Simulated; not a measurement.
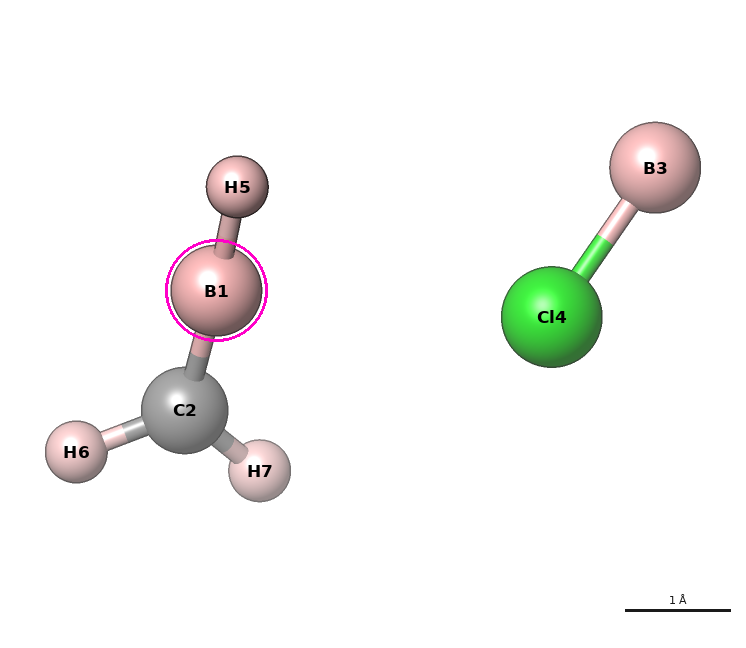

Orthographic view. Atoms fade into the background with distance from the viewer. Computed geometry: PBE-D4/def2-SVP optimisation. No frequency run is at hand to confirm it as a minimum.

Question: Which atoms are bonded to the circled atom?

Answer: The circled atom is B1; it is bonded to C2, H5.

Question: Which atom is farthest from the viewer?

Answer: H7, 0.9 Å behind the mean position.

Question: Which atom is nearest the viewer?

Answer: H5, 1.1 Å in front of the mean position.

Question: Which two atoms are farthest apart in space?

Answer: B3 and H6, 6.15 Å.

The calculation behind this (7 atoms in its input) took 29 s of wall time on 2 threads of Intel Xeon Platinum 8488C. The host was shared with other jobs. The program was a development build.
